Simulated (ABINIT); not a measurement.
# Gap slopes of Al2O3 (Corundum) from G0W0 (biaxial strain)

Aim: the gap of Al2O3 (Corundum) under biaxial strain, by PBE and G0W0.

Main program and level: ABINIT 10.8.3; PBE and many-body steps on it, plane waves.

### 1. The structure

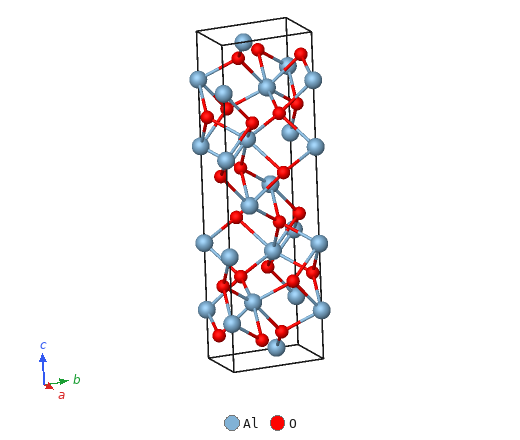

Start, viewed slightly off an axis; aluminium light blue, oxygen red. This picture shows the conventional cell, with its axes. Some periodic images of atoms are drawn too.

Geometry: measured (diffraction), ions relaxed with ABINIT, PBE. The runs that relaxed it are not among those shown.

### 2. Empty states on the mesh, 2×2×2 mesh, 149 bands

This step: ABINIT 10.8.3; DFT, PBE, plane waves, norm-conserving pseudopotentials.

The sums over transitions need many empty states on a uniform mesh; this step solves for them.

run.abi

```
acell 3*1.0 Angstrom
rprim 
  2.380249999995 1.374237978213 4.331866666707
  -2.380249999995 1.374237978213 4.331866666707
  -0.000000000000 -2.748475956495 4.331866666685
ntypat 2
znucl 13 8
natom 10
typat 1 1 1 1 2 2 2 2 2 2
xred 
  0.351992890406 0.351992890406 0.351992890406
  0.148007109594 0.148007109594 0.148007109594
  0.648007109594 0.648007109594 0.648007109594
  0.851992890406 0.851992890406 0.851992890406
  0.556266402585 0.943733597415 0.250000000000
  0.250000000000 0.556266402585 0.943733597415
  0.943733597415 0.250000000000 0.556266402585
  0.443733597415 0.056266402585 0.750000000000
  0.750000000000 0.443733597415 0.056266402585
  0.056266402585 0.750000000000 0.443733597415
pp_dirpath "pseudos"
pseudos "Al.upf, O.upf"
ecut 36
ngkpt 2 2 2
nshiftk 1
shiftk 0 0 0
kptopt 1
chksymbreak 0
iscf -2
irdden 1
istwfk *1
nband 149
nbdbuf 12
tolwfr 1e-09
nstep 60
prtvol 0
indata_prefix "in"
outdata_prefix "out"
tmpdata_prefix "tmp"
```

On the command line:

```console
$ OMP_NUM_THREADS=1 mpirun -n 4 abinit run.abi > log
```

Numbers of over 12 decimals in the logs are rounded to 6 here.

The log of the run:

```text
.Version 10.8.3 of ABINIT. v10.8.2 released Aug 2026.

 Symmetries : space group R-3 c (#167); Bravais hR (rhombohedral)
[... echo of the input left out ...]
== DATASET  1 ==================================================================
-   mpi_nproc: 4, omp_nthreads: 1 (-1 if OMP is not activated)

--- !DatasetInfo
iteration_state: {dtset: 1, }
dimensions: {natom: 10, nkpt: 4, mband: 149, nsppol: 1, nspinor: 1, nspden: 1, mpw: 5936, }
cutoff_energies: {ecut:  36.0, pawecutdg:  -1.0, }
[...]
2.36486    2.38998    2.39775    2.39775    2.40130    2.40130    2.40188    2.41862
   2.43874    2.43874    2.47200    2.47548    2.49424    2.49424    2.57251    2.59692
   2.59791    2.59963    2.60137    2.61195    2.61393
 prteigrs : prtvol=0 or 1, do not print more k-points.

== END DATASET(S) ==============================================================
================================================================================

 -outvars: echo values of variables after computation  --------
            nband         149
             nkpt           4
          spgroup         167
 [... the other variables as echoed above ...]

 Calculation completed.
```

The job ended after 38 s (4 MPI ranks of Arm Neoverse V1, shared host; peak memory 0.39 GiB; 2.5 min of CPU time).

This step gave:

- gap: 6.277 eV
- k of the valence top: 0, 0, 0
- k of the conduction bottom: 0, 0, 0
- least direct gap: 6.277 eV
- k points computed: 4
- lowest point of the top converged band, above the valence top: 61.1897 eV

On this mesh the gap is 6.277 eV.

The density comes from a self-consistent run that is not shown.

### 3. Screening, 2×2×2 mesh, 137 bands, screening to 114.3 eV

The RPA dielectric matrix is built and inverted for each q.

This step: RPA screening on PBE, plane waves, norm-conserving pseudopotentials.

run.abi, as its differences from that of step 2:

```diff
@@ -28,10 +28,11 @@
 chksymbreak 0
-iscf -2
-irdden 1
 istwfk *1
-nband 149
-nbdbuf 12
-tolwfr 1e-09
-nstep 60
-prtvol 0
+occopt 1
+irdwfk 1
+optdriver 3
+nband 137
+ecuteps 4.2
+inclvkb 2
+awtr 1
+symchi 1
 indata_prefix "in"
```

The log of the run:

```text
.Version 10.8.3 of ABINIT. v10.8.2 released Aug 2026.

 Symmetries : space group R-3 c (#167); Bravais hR (rhombohedral)
[... echo of the input left out ...]
== DATASET  1 ==================================================================
-   mpi_nproc: 4, omp_nthreads: 1 (-1 if OMP is not activated)

--- !DatasetInfo
iteration_state: {dtset: 1, }
dimensions: {natom: 10, nkpt: 4, mband: 137, nsppol: 1, nspinor: 1, nspden: 1, mpw: 5936, }
cutoff_energies: {ecut:  36.0, pawecutdg:  -1.0, }
[...]
--------------------------------------------------------------------------------
[... chi0 elements left out ...]
 For q-point:  0.000010 0.000020 0.000030
  dielectric constant =   3.1109
  dielectric constant without local fields =   3.3238

  Average fulfillment of the sum rule on Im[epsilon] for q-point    1 :     59.76  [%]
[... wings left out ...]
  q-point number  2        q = ( 0.500000, 0.000000, 0.000000) [r.l.u.]
--------------------------------------------------------------------------------
[... chi0 elements left out ...]
  Average fulfillment of the sum rule on Im[epsilon] for q-point    2 :     65.50  [%]

 [... 2 further q-points ...]
```

Wall time 32 s (4 MPI ranks); peak memory 1.2 GiB; 2.2 min of CPU time.

Numbers from this step:

| Property | Result |
| --- | --- |
| ε∞ with local fields, on this mesh, along the program's q direction | 3.111 |
| the same without local fields | 3.324 |
| plasma frequency | 27.90 eV |
| plane waves in the screening matrix | 235 |

Local fields lower ε∞ by 6 %. On a Γ-centred mesh this coarse the value itself is usually too large, while a short band sum pulls it down.

### 4. G0W0, strain +0 %

The self-energy is evaluated for the states that the input lists, and the levels follow from it, in one-shot runs by the linearised quasiparticle equation.

This step: G0W0 on PBE, plane waves, norm-conserving pseudopotentials.

run.abi, as its differences from that of step 3:

```diff
@@ -31,8 +31,21 @@
 irdwfk 1
-optdriver 3
+optdriver 4
 nband 137
+gwcalctyp 0
+ecutsigx 36
+symsigma 1
+nkptgw 4
+kptgw 
+  0.0000000000 0.0000000000 0.0000000000
+  0.5000000000 0.0000000000 0.0000000000
+  0.5000000000 0.5000000000 0.0000000000
+  0.5000000000 0.5000000000 0.5000000000
+bdgw 
+  22 26
+  23 26
+  23 26
+  21 26
 ecuteps 4.2
-inclvkb 2
-awtr 1
-symchi 1
+irdscr 1
+ppmodel 1
 indata_prefix "in"
```

The log of the run:

```text
.Version 10.8.3 of ABINIT. v10.8.2 released Aug 2026.

 Symmetries : space group R-3 c (#167); Bravais hR (rhombohedral)
[... echo of the input left out ...]
== DATASET  1 ==================================================================
-   mpi_nproc: 4, omp_nthreads: 1 (-1 if OMP is not activated)

--- !DatasetInfo
iteration_state: {dtset: 1, }
dimensions: {natom: 10, nkpt: 4, mband: 137, nsppol: 1, nspinor: 1, nspden: 1, mpw: 5936, }
cutoff_energies: {ecut:  36.0, pawecutdg:  -1.0, }
electrons: {nelect:   4.80000000E+01, charge:   0.00000000E+00, occopt:   1.00000000E+00, tsmear:   1.00000000E-02, }

 SIGMA: Calculation of the GW corrections

 Based on a program developped by R.W. Godby, V. Olevano, G. Onida, and L. Reining.
 Incorporated in ABINIT by V. Olevano, G.-M. Rignanese, and M. Torrent.
.Using double precision arithmetic ; gwpc =  8

[... cell and pseudopotentials left out ...]
--------------------------------------------------------------------------------

 ==== K-mesh for the wavefunctions ====
 Number of points in the irreducible wedge :     4
[... list of points left out ...]
 Together with 12 symmetry operations and time-reversal symmetry
 yields     8 points in the full Brillouin Zone.

 ==== Q-mesh for screening function ====
 Number of points in the irreducible wedge :     4
[... list of points left out ...]
 Together with 12 symmetry operations and time-reversal symmetry
 yields     8 points in the full Brillouin Zone.

 vcoul_init : cutoff-mode = AUXILIARY_FUNCTION
 q-points for optical limit:   1
     1)      0.000010    0.000020    0.000030
 setmesh: FFT mesh size selected  =    54x   54x   54
          total number of points  =       157464

 Number of electrons calculated from density =   48.0000; Expected =   48.0000
 average of density, n =  0.083663
 r_s =    1.4184
 omega_plasma =   27.9012 [eV]

 === KS Band Gaps ===
  >>>> For spin  1
   Minimum direct gap =   6.2772 [eV], located at k-point      :   0.0000  0.0000  0.0000
   Fundamental gap    =   6.2772 [eV], Top of valence bands at :   0.0000  0.0000  0.0000
                                       Bottom of conduction at :   0.0000  0.0000  0.0000
 SIGMA fundamental parameters:
 PLASMON POLE MODEL  1
 number of plane-waves for SigmaX                 5879
 number of plane-waves for SigmaC and W            235
 number of plane-waves for wavefunctions          5879
 number of bands                                   137
 number of independent spin polarizations            1
 number of spinorial components                      1
 number of k-points in IBZ                           4
 number of q-points in IBZ                           4
 number of symmetry operations                      12
 number of k-points in BZ                            8
 number of q-points in BZ                            8
 number of frequencies for dSigma/dE                 9
 frequency step for dSigma/dE [eV]                0.25
 number of omega for Sigma on real axis              0
 max omega for Sigma on real axis  [eV]           0.00
 zcut for avoiding poles [eV]                     0.10

 EPSILON^-1 parameters (SCR file):
 dimension of the eps^-1 matrix on file            235
 dimension of the eps^-1 matrix used               235
 number of plane-waves for wavefunctions          5879
 number of bands                                   137
 number of q-points in IBZ                           4
 number of frequencies                               2
 number of real frequencies                          1
 number of imag frequencies                          1

 matrix elements of self-energy operator (all in [eV])

 Perturbative Calculation

--- !SelfEnergy_ee
iteration_state: {dtset: 1, }
kpoint     : [   0.000,    0.000,    0.000, ]
spin       : 1
KS_gap     :    6.277
QP_gap     :    8.314
Delta_QP_KS:    2.037
data: !SigmaeeData |
     Band     E0 <VxcDFT>   SigX SigC(E0)      Z dSigC/dE  Sig(E)    E-E0       E
       22   5.136 -20.470 -25.363   4.231   0.823  -0.214 -21.015  -0.545   4.591
       23   5.136 -20.470 -25.363   4.231   0.823  -0.214 -21.015  -0.545   4.591
       24   5.172 -20.397 -25.232   4.177   0.824  -0.213 -20.939  -0.542   4.630
[...]
--- !SelfEnergy_ee
iteration_state: {dtset: 1, }
kpoint     : [   0.500,    0.000,    0.000, ]
spin       : 1
KS_gap     :    9.761
QP_gap     :   12.293
Delta_QP_KS:    2.531
data: !SigmaeeData |
     Band     E0 <VxcDFT>   SigX SigC(E0)      Z dSigC/dE  Sig(E)    E-E0       E
[...]
--- !SelfEnergy_ee
iteration_state: {dtset: 1, }
kpoint     : [   0.500,    0.500,    0.000, ]
spin       : 1
KS_gap     :    9.931
QP_gap     :   12.092
Delta_QP_KS:    2.161
data: !SigmaeeData |
     Band     E0 <VxcDFT>   SigX SigC(E0)      Z dSigC/dE  Sig(E)    E-E0       E
[...]
--- !SelfEnergy_ee
iteration_state: {dtset: 1, }
kpoint     : [   0.500,    0.500,    0.500, ]
spin       : 1
KS_gap     :    9.082
QP_gap     :   11.445
Delta_QP_KS:    2.362
data: !SigmaeeData |
     Band     E0 <VxcDFT>   SigX SigC(E0)      Z dSigC/dE  Sig(E)    E-E0       E
[...]
25  13.886 -13.820  -8.291  -3.498   0.856  -0.168 -12.081   1.739  15.624
       26  13.886 -13.820  -8.291  -3.498   0.856  -0.168 -12.081   1.739  15.624

 New Fermi energy :        3.240123E-01 Ha ,    8.816824E+00 eV

 === QP Band Gaps ===
  >>>> For spin  1
   Minimum direct gap =   8.3138 [eV], located at k-point      :   0.0000  0.0000  0.0000
   Fundamental gap    =   8.3138 [eV], Top of valence bands at :   0.0000  0.0000  0.0000
                                       Bottom of conduction at :   0.0000  0.0000  0.0000

== END DATASET(S) ==============================================================
================================================================================

 -outvars: echo values of variables after computation  --------
           etotal      0.0000000000E+00
            nband         137
             nkpt           4
          spgroup         167
 [... the other variables as echoed above ...]

 Calculation completed.
```

Run time: 14 s. Hardware: 4 MPI ranks; peak memory 0.87 GiB; 54 s of CPU time.

This step gave:

```yaml
g0w0_gap_on_the_mesh: 8.314 eV
starting_gap_on_the_mesh: 6.277 eV
k_of_the_valence_top: 0, 0, 0
k_of_the_conduction_bottom: 0, 0, 0
z_at_the_valence_top: 0.824
z_at_the_conduction_bottom: 0.86
least_direct_g0w0_gap_on_the_computed_points: 8.314 eV
```

The gap on the mesh goes from 6.28 eV to 8.31 eV, a correction of +2.04 eV.

### 5. G0W0, strain -1 %

The cell differs from the one that the last finished run ended in (α 55.3 → 54.6°, β 55.3 → 54.6°, γ 55.3 → 54.6°; other edges change by under 0.2 %).

run.abi

```
acell 3*1.0 Angstrom
rprim 
  2.356447499995 1.360495598431 4.354796368494
  -2.356447499995 1.360495598431 4.354796368494
  0.000000000000 -2.720991196930 4.354796368473
ntypat 2
znucl 13 8
natom 10
typat 1 1 1 1 2 2 2 2 2 2
xred 
  0.351371488513 0.351371488513 0.351371488513
  0.148628511487 0.148628511487 0.148628511487
  0.648628511487 0.648628511487 0.648628511487
  0.851371488513 0.851371488513 0.851371488513
  0.556927523891 0.943072476109 0.250000000000
  0.250000000000 0.556927523891 0.943072476109
  0.943072476109 0.250000000000 0.556927523891
  0.443072476109 0.056927523891 0.750000000000
  0.750000000000 0.443072476109 0.056927523891
  0.056927523891 0.750000000000 0.443072476109
pp_dirpath "pseudos"
pseudos "Al.upf, O.upf"
ecut 36
ngkpt 2 2 2
nshiftk 1
shiftk 0 0 0
kptopt 1
chksymbreak 0
istwfk *1
occopt 1
irdwfk 1
optdriver 4
nband 137
gwcalctyp 0
ecutsigx 36
symsigma 1
nkptgw 4
kptgw 
  0.0000000000 0.0000000000 0.0000000000
  0.5000000000 0.0000000000 0.0000000000
  0.5000000000 0.5000000000 0.0000000000
  0.5000000000 0.5000000000 0.5000000000
bdgw 
  23 26
  23 26
  23 26
  21 26
ecuteps 4.242
irdscr 1
ppmodel 1
indata_prefix "in"
outdata_prefix "out"
tmpdata_prefix "tmp"
```

The log of the run:

```text
.Version 10.8.3 of ABINIT. v10.8.2 released Aug 2026.

 Symmetries : space group R-3 c (#167); Bravais hR (rhombohedral)
[... echo of the input left out ...]
== DATASET  1 ==================================================================
-   mpi_nproc: 4, omp_nthreads: 1 (-1 if OMP is not activated)

--- !DatasetInfo
iteration_state: {dtset: 1, }
dimensions: {natom: 10, nkpt: 4, mband: 137, nsppol: 1, nspinor: 1, nspden: 1, mpw: 5834, }
cutoff_energies: {ecut:  36.0, pawecutdg:  -1.0, }
[...]
Minimum direct gap =   8.5420 [eV], located at k-point      :   0.0000  0.0000  0.0000
   Fundamental gap    =   8.5420 [eV], Top of valence bands at :   0.0000  0.0000  0.0000
                                       Bottom of conduction at :   0.0000  0.0000  0.0000

== END DATASET(S) ==============================================================
================================================================================

 -outvars: echo values of variables after computation  --------
           etotal      0.0000000000E+00
            nband         137
             nkpt           4
          spgroup         167
 [... the other variables as echoed above ...]

 Calculation completed.
```

Run time: 12 s. Hardware: 4 MPI ranks; peak memory 0.88 GiB; 49 s of CPU time.

Numbers from this step:

```
G0W0 gap on the mesh                         : 8.542 eV
starting gap on the mesh                     : 6.483 eV
k of the valence top                         : 0, 0, 0
k of the conduction bottom                   : 0, 0, 0
least direct G0W0 gap on the computed points : 8.542 eV
```

The gap on the mesh goes from 6.48 eV to 8.54 eV, a correction of +2.06 eV.

Ground state, empty states and screening of this cell were made anew, as for the first cell; those steps are not shown. Geometry: measured (diffraction), ions relaxed with ABINIT, PBE, biaxial strain, third axis relaxed.

### 6. G0W0, strain +1 %

The cell differs from the one that the last finished run ended in (α 54.6 → 55.9°, β 54.6 → 55.9°, γ 54.6 → 55.9°; other edges change by under 0.2 %).

run.abi

```
acell 3*1.0 Angstrom
rprim 
  2.404052499995 1.387980357995 4.309785965570
  -2.404052499995 1.387980357995 4.309785965570
  0.000000000000 -2.775960716060 4.309785965548
ntypat 2
znucl 13 8
natom 10
typat 1 1 1 1 2 2 2 2 2 2
xred 
  0.352522155551 0.352522155551 0.352522155551
  0.147477844449 0.147477844449 0.147477844449
  0.647477844449 0.647477844449 0.647477844449
  0.852522155551 0.852522155551 0.852522155551
  0.555727832422 0.944272167578 0.250000000000
  0.250000000000 0.555727832422 0.944272167578
  0.944272167578 0.250000000000 0.555727832422
  0.444272167578 0.055727832422 0.750000000000
  0.750000000000 0.444272167578 0.055727832422
  0.055727832422 0.750000000000 0.444272167578
pp_dirpath "pseudos"
pseudos "Al.upf, O.upf"
ecut 36
ngkpt 2 2 2
nshiftk 1
shiftk 0 0 0
kptopt 1
chksymbreak 0
istwfk *1
occopt 1
irdwfk 1
optdriver 4
nband 137
gwcalctyp 0
ecutsigx 36
symsigma 1
nkptgw 4
kptgw 
  0.0000000000 0.0000000000 0.0000000000
  0.5000000000 0.0000000000 0.0000000000
  0.5000000000 0.5000000000 0.0000000000
  0.5000000000 0.5000000000 0.5000000000
bdgw 
  22 26
  23 26
  23 26
  21 26
ecuteps 4.159
irdscr 1
ppmodel 1
indata_prefix "in"
outdata_prefix "out"
tmpdata_prefix "tmp"
```

The log of the run:

```text
.Version 10.8.3 of ABINIT. v10.8.2 released Aug 2026.

 Symmetries : space group R-3 c (#167); Bravais hR (rhombohedral)
[... echo of the input left out ...]
== DATASET  1 ==================================================================
-   mpi_nproc: 4, omp_nthreads: 1 (-1 if OMP is not activated)

--- !DatasetInfo
iteration_state: {dtset: 1, }
dimensions: {natom: 10, nkpt: 4, mband: 137, nsppol: 1, nspinor: 1, nspden: 1, mpw: 6046, }
cutoff_energies: {ecut:  36.0, pawecutdg:  -1.0, }
[...]
Minimum direct gap =   7.9549 [eV], located at k-point      :   0.0000  0.0000  0.0000
   Fundamental gap    =   7.9549 [eV], Top of valence bands at :   0.0000  0.0000  0.0000
                                       Bottom of conduction at :   0.0000  0.0000  0.0000

== END DATASET(S) ==============================================================
================================================================================

 -outvars: echo values of variables after computation  --------
           etotal      0.0000000000E+00
            nband         137
             nkpt           4
          spgroup         167
 [... the other variables as echoed above ...]

 Calculation completed.
```

Run time: 14 s. Hardware: 4 MPI ranks; peak memory 0.88 GiB; 54 s of CPU time.

This step gave:

- G0W0 gap on the mesh: 7.955 eV
- starting gap on the mesh: 5.970 eV
- k of the valence top: 0, 0, 0
- k of the conduction bottom: 0, 0, 0
- least direct G0W0 gap on the computed points: 7.955 eV

The gap on the mesh goes from 5.97 eV to 7.96 eV, a correction of +1.99 eV.

Again on this cell's own states.

[end of part 1 of 2]

[Paths, hosts, dates, memory and timing lines, banners, echoed tables and standing remarks are left out of the program output.]

[Logs are printed without paths, hosts, clocks, repeated set-up lines and the standing remarks that a program may print on its own settings, such as how far it seeks lower states.]

[Runs of the session that timed out or met a known fault of the program may be left out.]

[Hosts, paths, dates, database ids (printed as entryN), source tags and the programs' standing remarks are cut or masked in the printed files.]

[G0W0 gaps are taken among the corrected bands and points alone; a level outside them can change the order at an edge.]

[Where the unnamed code stands beside ABINIT at settings called matched, ABINIT's density can come from a denser mesh and the files from another edition; pairs whose starting gaps differed by over 0.03 eV were left out, so agreement reads better than it is.]
